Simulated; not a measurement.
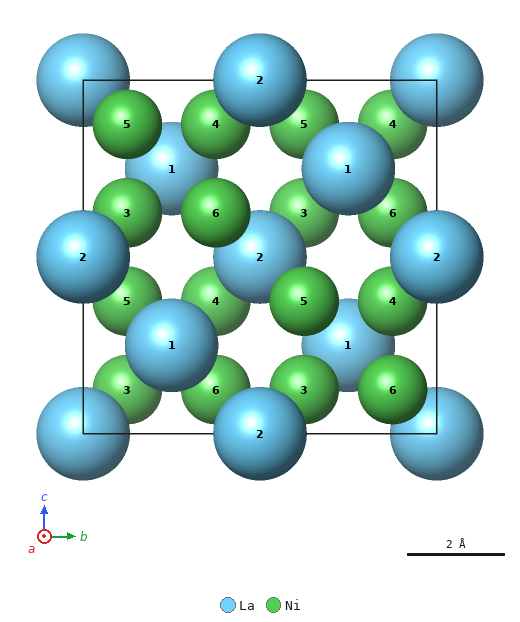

Fig. 1: The structure (spheres-only view of the cell 4 times as large as that of the calculation, set on its symmetry axes, along the a axis; atoms are numbered from 1 in the order of the input). An atom can appear more than once, as a periodic image.

## Single-point calculation, with input and output: LaNi₂

LaNi₂ (Fd-3m, 6 atoms in the cell), computed with DFT PBE, scalar-relativistic, plane waves, PAW, spin-polarised.

The structure was built on a prototype by a generator; it need not be a known phase. Figures and captions count atoms from 1; the log counts them from 0 in places.

### Log
```
La: projections on atomic orbitals take those of the free atom [Kr 4d10] 4f0 5s2 5p6 5d1 6s2, of charge +0.00 (hamiltonian.pseudopotentials.projection_atoms); the dataset's partial waves leave at most 1.9e-5 of an orbital's norm unspanned inside its sphere
Engine: dft, x86_64-unknown-linux-gnu
Pseudopotentials: kind: paw
Pseudopotential: La, paw, valence charge 11, recommended cutoff 420 eV (normal), La.paw
Pseudopotential: Ni, paw, valence charge 18, recommended cutoff 420 eV (normal), Ni.paw
Functional definition: PBE
  parameter kappa = 0.804
  parameter beta = 0.06672455060314922
  exchange = pbe_x(kappa = kappa, mu = beta*pi^2/3)
  correlation = pbe_c(beta = beta)
Crystal: 6 atoms, lattice volume = 98.712 Å³
Basis set: ecut = 420 eV, 1917 PW (Γ), exchange–correlation on 72×72×72 points (8 copies of the dense FFT grid, shifted against one another)
Bands: 59, of which v1, the nominal top of the filled ones, is band 47 counted from 1 (46 counted from 0)
Symmetry: 48 space group operations
Space group: Fd-3m (ITA 227), of the structure as read, at distance tolerance 4.6e-5 Å
Magnetic group: BNS 227.128 (UNI 1630), of the structure as read, at distance tolerance 4.6e-5 Å
k-points: 8 of 64
Non-local potential: La, projectors of the file, l = 0: 3, l = 1: 2, l = 2: 2, l = 3: 3
Non-local potential: Ni, projectors of the file, l = 0: 3, l = 1: 2, l = 2: 3, l = 3: 1
PAW form: soft (Blöchl's): semilocal exchange-correlation on the pseudo side does not see the compensation charge
PAW one-centre angular grid: La, 590 points (default); XC on 64 Gauss nodes
PAW one-centre angular grid: Ni, 590 points (default); XC on 64 Gauss nodes
Initial density: superposition of atomic densities (chi_scale 0.1, normalization cell, long waves kept (reshape's long-wave potential 0.00 eV rms))
Starting moments: Σ|m| = 3.2 μB on 4 of 6 sites
Initial wavefunctions: pseudopotential atomic-orbital guess
Functional: x = pbe(κ = 0.804, μ = 0.2195149727645171), c = pbe(β = 0.06672455060314922)
SCF iter   1: F=—  HF=-35862.368414 eV  |F-HF|=—  |Δ(HF+E_count)|=         —  Δρ=1.20e-1 (↑1.20e-1 ↓6.90e-2)  dr2=2.88e1  dr2_m=7.69e-1  M=1.238 μB ∫|m|=2.122 μB  β_m=0.30  ethr=3.10e-3  ⟨swp⟩=5.0  Hψ=3649  notcnv=0
preconditioner: auto → Kerker (q_TF=auto, 2.706 Å⁻¹)  [metal: Δε(μ)=0.016 eV  Ē_g=6.522 eV  σ=0.100 eV  W_gap=0.09  n_scr=26 (ndim 8)  ℏωp=28.5 eV  f_vac=0.000  D(μ)=5.73/eV (n_scr^D=58)]
spin=Collinear: Kerker preconditioning applied to the charge; magnetization (m = ρ↑ − ρ↓) channel mixes plain (no charge-response kernel on spin).
SCF iter   2: F=—  HF=-35862.295598 eV  |F-HF|=—  |Δ(HF+E_count)|=   7.28e-2  Δρ=1.32e-1 (↑4.17e-2 ↓1.32e-1)  dr2=1.99e1  dr2_m=2.07e0  M=0.364 μB ∫|m|=0.852 μB  β_m=0.30  ethr=3.10e-3  ⟨swp⟩=3.9  Hψ=2408  notcnv=0  defer=79
SCF iter   3: F=—  HF=-35860.659303 eV  |F-HF|=—  |Δ(HF+E_count)|=    1.64e0  Δρ=4.74e-2 (↑2.15e-2 ↓4.74e-2)  dr2=6.82e-1  dr2_m=9.94e-1  M=0.253 μB ∫|m|=0.985 μB  β_m=0.30  ethr=3.10e-3  ⟨swp⟩=2.9  Hψ=1592  notcnv=0  defer=102
SCF iter   4: F=—  HF=-35860.850872 eV  |F-HF|=—  |Δ(HF+E_count)|=   1.92e-1  Δρ=2.72e-2 (↑2.72e-2 ↓2.25e-2)  dr2=4.49e-2  dr2_m=5.48e-1  M=0.237 μB ∫|m|=0.919 μB  β_m=0.30  ethr=7.26e-4  ⟨swp⟩=3.1  Hψ=1550  notcnv=0  defer=89
SCF iter   5: F=—  HF=-35860.923570 eV  |F-HF|=—  |Δ(HF+E_count)|=   7.27e-2  Δρ=2.81e-2 (↑1.48e-2 ↓2.81e-2)  dr2=1.80e-1  dr2_m=4.13e-1  M=0.133 μB ∫|m|=0.735 μB  β_m=0.30  ethr=4.78e-5  ⟨swp⟩=2.2  Hψ=1714  notcnv=0  defer=89
SCF iter   6: F=—  HF=-35860.930628 eV  |F-HF|=—  |Δ(HF+E_count)|=   7.06e-3  Δρ=1.64e-2 (↑1.63e-2 ↓1.64e-2)  dr2=8.59e-4  dr2_m=2.43e-1  M=0.121 μB ∫|m|=0.657 μB  β_m=0.30  ethr=4.78e-5  ⟨swp⟩=2.0  Hψ=1314  notcnv=0  defer=96
SCF iter   7: F=—  HF=-35860.948594 eV  |F-HF|=—  |Δ(HF+E_count)|=   1.80e-2  Δρ=1.67e-2 (↑1.67e-2 ↓9.03e-3)  dr2=5.29e-2  dr2_m=1.49e-1  M=0.108 μB ∫|m|=0.584 μB  β_m=0.30  ethr=9.14e-7  ⟨swp⟩=2.4  Hψ=1728  notcnv=0  defer=96
Mixer restart at iter 7: flushing history
spin-set hold released at iteration 7 (site moments contracting): the magnetisation degrees of freedom join the quasi-Newton model from the next iteration; the mixer history was flushed
SCF iter   8: F=—  HF=-35860.956932 eV  |F-HF|=—  |Δ(HF+E_count)|=   8.34e-3  Δρ=1.27e-2 (↑9.32e-3 ↓1.27e-2)  dr2=7.62e-3  dr2_m=1.10e-1  M=0.068 μB ∫|m|=0.485 μB  β_m=0.65  ethr=9.14e-7  ⟨swp⟩=2.6  Hψ=1905  notcnv=0  defer=96
SCF iter   9: F=—  HF=-35860.980332 eV  |F-HF|=—  |Δ(HF+E_count)|=   2.34e-2  Δρ=1.37e-2 (↑1.37e-2 ↓1.76e-3)  dr2=1.76e-1  dr2_m=3.40e-2  M=0.048 μB ∫|m|=0.361 μB  β_m=0.82  ethr=9.14e-7  ⟨swp⟩=3.0  Hψ=2040  notcnv=0  defer=96
SCF iter  10: F=—  HF=-35860.979116 eV  |F-HF|=—  |Δ(HF+E_count)|=   1.22e-3  Δρ=4.39e-3 (↑3.74e-3 ↓4.39e-3)  dr2=4.93e-2  dr2_m=1.76e-4  M=-0.012 μB ∫|m|=0.069 μB  β_m=0.79  ethr=9.14e-7  ⟨swp⟩=3.2  Hψ=2225  notcnv=0  defer=92
SCF iter  11: F=—  HF=-35860.975662 eV  |F-HF|=—  |Δ(HF+E_count)|=   3.45e-3  Δρ=1.56e-3 (↑4.84e-4 ↓1.56e-3)  dr2=3.32e-3  dr2_m=2.68e-4  M=-0.004 μB ∫|m|=0.050 μB  β_m=0.89  ethr=9.14e-7  ⟨swp⟩=2.1  Hψ=1741  notcnv=0  defer=91
SCF iter  12: F=—  HF=-35860.975537 eV  |F-HF|=—  |Δ(HF+E_count)|=   1.25e-4  Δρ=1.71e-4 (↑1.58e-4 ↓1.71e-4)  dr2=4.22e-7  dr2_m=2.43e-5  M=-0.001 μB ∫|m|=0.016 μB  β_m=0.95  ethr=9.14e-7  ⟨swp⟩=1.9  Hψ=1128  notcnv=0  defer=91
SCF iter  13: F=—  HF=-35860.975553 eV  |F-HF|=—  |Δ(HF+E_count)|=   1.63e-5  Δρ=9.27e-5 (↑9.27e-5 ↓2.87e-5)  dr2=9.99e-6  dr2_m=1.12e-6  M=-0.001 μB ∫|m|=0.004 μB  β_m=0.96  ethr=4.49e-10  ⟨swp⟩=3.0  Hψ=2358  notcnv=0  defer=91
iter 14 did not close the SCF: its close was put off for a magnetic moment that had not settled (scf_convergence_deferred on its scf_iter line)
SCF iter  14: F=-35860.975554 eV  HF=-35860.975554 eV  |F-HF|=1.77e-8  |Δ(HF+E_count)|=   3.29e-7  Δρ=5.19e-6 (↑4.97e-6 ↓5.19e-6)  dr2=5.24e-8  dr2_m=8.05e-9  M=-0.000 μB ∫|m|=0.000 μB  β_m=0.98  ethr=1.06e-10  ⟨swp⟩=10.9  Hψ=5165  notcnv=0
iter 15 did not close the SCF: its close was put off for a magnetic moment that had not settled (scf_convergence_deferred on its scf_iter line)
SCF iter  15: F=-35860.975554 eV  HF=-35860.975554 eV  |F-HF|=8.50e-9  |Δ(HF+E_count)|=   2.24e-8  Δρ=2.42e-6 (↑2.42e-6 ↓1.40e-6)  dr2=8.89e-9  dr2_m=5.22e-10  M=-0.000 μB ∫|m|=0.000 μB  β_m=0.94  ethr=5.57e-11  ⟨swp⟩=2.8  Hψ=2850  notcnv=0
SCF iter  16: F=-35860.975554 eV  HF=-35860.975554 eV  |F-HF|=2.47e-10  |Δ(HF+E_count)|=  2.55e-10  Δρ=6.20e-7 (↑6.20e-7 ↓1.75e-7)  dr2=3.61e-10  dr2_m=7.46e-11  M=-0.000 μB ∫|m|=0.000 μB  ethr=9.45e-12  ⟨swp⟩=2.0  Hψ=2628  notcnv=0
WARN: the starting moments were not kept: the SCF closed with an absolute magnetisation of 2.0e-5 μB, where they sum to 3.2 μB in size (4 sites). That is at most 0.1 of that sum. Measured as dr2_m measures the in/out step, that magnetisation stands 6.3e-11 eV from none, at or under the dr2_threshold of 1.0e-7 eV: it is no larger than a step whose dr2_m would equal this threshold. The system may hold no moment; this SCF shows only that its start led to no more than that. To try another start: raise the starting moments (crystal.atoms[].spin, magnetization.per_species, magnetization.initial_magnetization, or on a non-collinear deck that types none of these the spinor_matrix: blocks that start its atoms; where the total moment is fixed, keep their sum and leave initial_magnetization as it is; typed ones take the place of any that the run laid by itself, positive ones on a crystal's lanthanoids without a Hubbard term where scf.initial_density.shell_occupations: [] is typed) or, if the notice of its spin-set hold's release reads "site moments contracting" or "site moments show no strong build", lengthen the hold (scf.mixing.spin_hold: { on: { confirm: 4 } }). Each may lead to a state that holds a moment. A second SCF, from the converged charge density, with the starting moments and any scf.initial_density.shell_occupations laid on it anew, would have followed, and was not run: the deck does not ask for one (magnetization.retry_lost_moments is false, the default). To let it run, set magnetization.retry_lost_moments: true and run the deck again, where that key's refused combinations let it; where memory then withholds it, that run's warning says so.
SCF 1 converged in 16 iterations: F = -35860.975554 eV  dr2 = 3.61e-10
  greatest PAW one-centre occupation: 1.001 electrons in one spin orbital (limit 2), on the Ni atom at site 4 (counted from 0), in its partial waves of l = 1
```

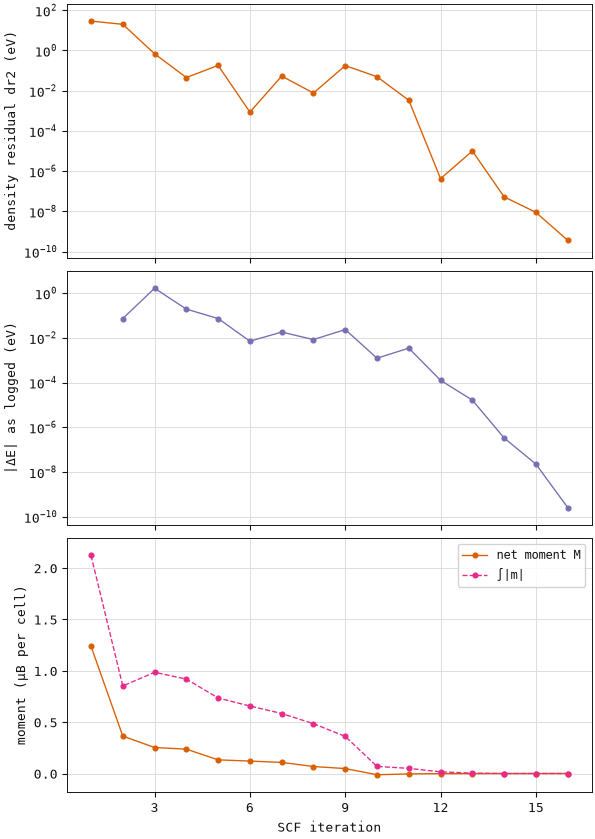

Fig. 2: Convergence of the self-consistent field: density residual dr2, size of the energy change and magnetic moment against the SCF iteration. The residual falls unevenly and jumps up by a factor of two or more 4 times on the way down. The net moment goes from 1.2 to 0.0 μB per cell, and ∫|m| falls to zero.

```
SCF converged after 16 iterations
Magnetization: -0.0000 μB (47.0000 up, 47.0000 down)
Absolute magnetization: 0.0000 μB (∫|ρ↑−ρ↓|, with the PAW one-centre terms)
Spin contamination: 0.0000 ħ² per cell (⟨S²⟩ above its minimum at these occupations)
Per-site moments (μB) at R_I (Å): [(-2.268766746008856e-6, 1.2546046044046526), (-2.268766745673883e-6, 1.2546046044046526), (2.0990566160253967e-6, 1.0699304016084765), (2.0990566160525996e-6, 1.0699304016084765), (2.099056616196691e-6, 1.0699304016084765), (2.0990566160858605e-6, 1.0699304016084765)]
Free energy (F): -35860.975554 eV
Harris-Foulkes:  -35860.975554 eV  (|F-HF|=2.47e-10)
Internal energy: -35860.961158 eV  (E = F + TS)
E sigma→0 (E₀):  -35860.968356 eV
Entropy (-TS):   -0.014396 eV (-2.399 meV/atom)
Fermi energy:    16.541051 eV
--- Per-component energies (eV) ---
  E_band       = -1206.449482
  E_kinetic    = 1528.443456
  E_local      = -17949.947102  (includes V_loc(G=0)·N_el)
  E_nonlocal   = 2740.808531
  E_hartree    = 7728.319428
  E_xc         = -620.993283
  E_vxc        = -736.778655  (∫ρ·V_xc dr)
  E_paw        = -17361.505796  (= ΣΔE_a)
  E_vpaw       = -2245.619928  (= ΣTr[D̂ρ^β])
  E_aug_tail   = 0.002165  (compensation charges beyond the density's cutoff)
  E_ewald      = -11926.088557
  E_smearing   = -0.014396  (= −TS)
  E_closure    = 0.000000  (closes the sum)
  Σ components = -35860.975554   (vs F -35860.975554, Δ=0.00e0)
--- Forces (eV/Å), atoms counted from 1 ---
  atom   1  La     0.00000000     0.00000000     0.00000000
  atom   2  La     0.00000000     0.00000000    -0.00000000
  atom   3  Ni     0.00000000    -0.00000000     0.00000000
  atom   4  Ni     0.00000000    -0.00000000    -0.00000000
  atom   5  Ni     0.00000000    -0.00000000     0.00000000
  atom   6  Ni     0.00000000    -0.00000000    -0.00000000
  max |Σ_I F_I| component: 2.60e-18 eV/Å
--- Stress (GPa, compression-positive) ---
        1.386263       0.000000       0.000000
        0.000000       1.386263      -0.000000
        0.000000       0.000000       1.386263
  P = ⅓ Tr σ = 1.3863 GPa (13.863 kbar)
--- Band table (eV; the first three rows and the last of 16) ---
  k-point 0 ↑: bands = ["-86.4630", "-86.4503", "-86.4503", "-86.4503", "-46.9577", "-46.8850", "-46.8850", "-46.8850", "-46.8549", "-46.8549", "-46.8221", "-46.8221", "-46.8221", "-46.8149", "-46.8149", "-46.8149", "-16.0066", "-15.2410", "-0.2588", "-0.2588", "-0.2588", "0.9752", "0.9752", "0.9752", "10.0235", "13.0395", "13.0395", "13.0395", "13.3745", "14.1058", "14.1058", "14.5439", "14.5439", "14.5439", "14.9397", "14.9397", "15.3519", "15.3519", "15.3519", "15.4084", "15.4084", "15.4084", "15.4632", "15.4632", "16.3184", "16.3184", "16.3184", "16.8159", "17.0982", "17.0982", "17.0982", "18.2893", "18.2893", "18.2893", "18.6921", "18.7151", "18.7151", "18.7151", "19.0290"]
  k-point 1 ↑: bands = ["-86.4617", "-86.4517", "-86.4503", "-86.4503", "-46.9476", "-46.8841", "-46.8809", "-46.8809", "-46.8520", "-46.8520", "-46.8332", "-46.8257", "-46.8257", "-46.8182", "-46.8182", "-46.8149", "-15.9295", "-15.3264", "-0.3457", "-0.3457", "-0.3053", "1.0050", "1.0862", "1.0862", "10.7422", "12.9881", "12.9881", "13.1480", "13.6730", "14.1374", "14.1600", "14.1600", "14.2434", "14.2434", "15.0280", "15.0280", "15.1058", "15.2001", "15.2001", "15.3030", "15.3637", "15.4267", "15.4267", "15.6342", "15.6342", "16.3184", "16.3918", "16.4842", "16.4842", "17.1722", "17.1722", "18.3934", "18.3934", "18.7305", "18.7667", "18.7667", "18.8179", "19.0581", "19.1610"]
  k-point 2 ↑: bands = ["-86.4599", "-86.4535", "-86.4503", "-86.4503", "-46.9354", "-46.8820", "-46.8770", "-46.8770", "-46.8477", "-46.8423", "-46.8423", "-46.8383", "-46.8383", "-46.8193", "-46.8193", "-46.8149", "-15.8211", "-15.4429", "-0.4200", "-0.4200", "-0.3961", "1.1067", "1.1837", "1.1837", "11.7508", "12.7725", "13.0553", "13.0553", "13.6015", "14.1995", "14.2695", "14.2695", "14.3862", "14.3862", "14.3971", "14.4632", "14.4632", "14.6559", "14.9994", "14.9994", "15.3208", "15.4020", "15.4020", "15.6250", "15.6250", "16.3183", "16.6410", "16.6410", "17.0919", "17.3378", "17.3378", "18.4870", "18.7379", "18.7379", "18.7461", "18.9294", "18.9551", "18.9551", "19.2006"]
  k-point 7 ↓: bands = ["-86.4567", "-86.4567", "-86.4503", "-86.4503", "-46.9107", "-46.9107", "-46.8667", "-46.8667", "-46.8485", "-46.8485", "-46.8409", "-46.8409", "-46.8268", "-46.8268", "-46.8233", "-46.8233", "-15.6345", "-15.6345", "-0.6411", "-0.6411", "0.3669", "0.3669", "1.4137", "1.4137", "12.0713", "12.0713", "13.7359", "13.7359", "13.8613", "13.8613", "14.0502", "14.0502", "14.3890", "14.3890", "14.4125", "14.4125", "14.7183", "14.7183", "14.7820", "14.7820", "15.2603", "15.2603", "15.3744", "15.3744", "15.6908", "15.6908", "16.9269", "16.9269", "17.4998", "17.4998", "18.1190", "18.1190", "18.6629", "18.6629", "18.7680", "18.7680", "19.1820", "19.1820", "19.3101"]
--- Löwdin populations: 6 sites ---
  site symbol       q [e]    m [muB]
     0     La     11.3971    -0.0000
     1     La     11.3971    -0.0000
     2     Ni     17.6269     0.0000
     3     Ni     17.6269     0.0000
     4     Ni     17.6269     0.0000
     5     Ni     17.6269     0.0000
  spilling = 0.007427 (of n_electrons = 94.000000)
```

### File populations.tsv
```
# site	symbol	l	j	q_up	q_dn
# orbitals = lowdin
# n_electrons = 94.000000
# spilling = 0.007427
# projection_atom_La: [Kr 4d10] 4f0 5s2 5p6 5d1 6s2
0	La	0_5S	-	0.935233	0.935233
0	La	0_6S	-	0.338563	0.338563
0	La	1_5P	-	2.912536	2.912536
0	La	2_5D	-	1.357443	1.357447
0	La	3_4F	-	0.154787	0.154787
1	La	0_5S	-	0.935233	0.935233
1	La	0_6S	-	0.338563	0.338563
1	La	1_5P	-	2.912536	2.912536
1	La	2_5D	-	1.357443	1.357447
1	La	3_4F	-	0.154787	0.154787
2	Ni	0_3S	-	0.995255	0.995255
2	Ni	0_4S	-	0.379927	0.379927
2	Ni	1_3P	-	2.996947	2.996947
2	Ni	2_3D	-	4.441323	4.441321
3	Ni	0_3S	-	0.995255	0.995255
3	Ni	0_4S	-	0.379927	0.379927
3	Ni	1_3P	-	2.996947	2.996947
3	Ni	2_3D	-	4.441323	4.441321
4	Ni	0_3S	-	0.995255	0.995255
4	Ni	0_4S	-	0.379927	0.379927
4	Ni	1_3P	-	2.996947	2.996947
4	Ni	2_3D	-	4.441323	4.441321
5	Ni	0_3S	-	0.995255	0.995255
5	Ni	0_4S	-	0.379927	0.379927
5	Ni	1_3P	-	2.996947	2.996947
5	Ni	2_3D	-	4.441323	4.441321
```

This output came from the following input.

### Input file
```yaml
crystal:
  lattice:
    - [0.0, 3.66814566, 3.66814566]
    - [3.66814566, 0.0, 3.66814566]
    - [3.66814566, 3.66814566, 0.0]
  atoms:
    - { symbol: La, position: [0.75, 0.75, 0.75] }
    - { symbol: La, position: [0.5, 0.5, 0.5] }
    - { symbol: Ni, position: [0.125, 0.125, 0.125], spin: 0.8 }
    - { symbol: Ni, position: [0.625, 0.125, 0.125], spin: 0.8 }
    - { symbol: Ni, position: [0.125, 0.625, 0.125], spin: 0.8 }
    - { symbol: Ni, position: [0.125, 0.125, 0.625], spin: 0.8 }
basis:
  ecutwfc: 420
kpoints:
  mp_grid: { grid: [4, 4, 4] }
hamiltonian:
  xc: pbe
scf:
  occupations: { method: gaussian, width: 0.1 }
  lower_state_search: "off"
output:
  forces: true
  stress: true
  eigenvalues: true
  populations: true
magnetization:
  spin_polarized: true
```

Launch command:
```bash
dft run input.yaml --threads 8 --pin off --max-ram 14336MiB --backend cpu --events-out ev --progress --plain --runs-dir out
```

### Key numbers

| quantity | value |
| --- | --- |
| outcome | converged |
| space group (tolerance 0.01 Å) | Fd-3m (227) |
| electrons treated | 94 |
| free energy | −35860.9756 eV |
| Fermi energy | 16.541 eV |
| gap on the k-point mesh | none (metallic) |
| net moment of the cell | 0.00 μB |
| integrated absolute moment | 0.00 μB |
| pressure | 1.39 GPa |
| largest force (length of the vector) | under 0.001 eV/Å |
| hardware | 8 threads of Intel Xeon (Sapphire Rapids), 32 GiB of memory available, shared host |
| wall time | 2.1 s (CPU time 12 s) |
| peak memory | 0.6 GiB |

### Remarks

The electronic state found may not be the lowest one. Warnings of the run: some starting moments were not kept.
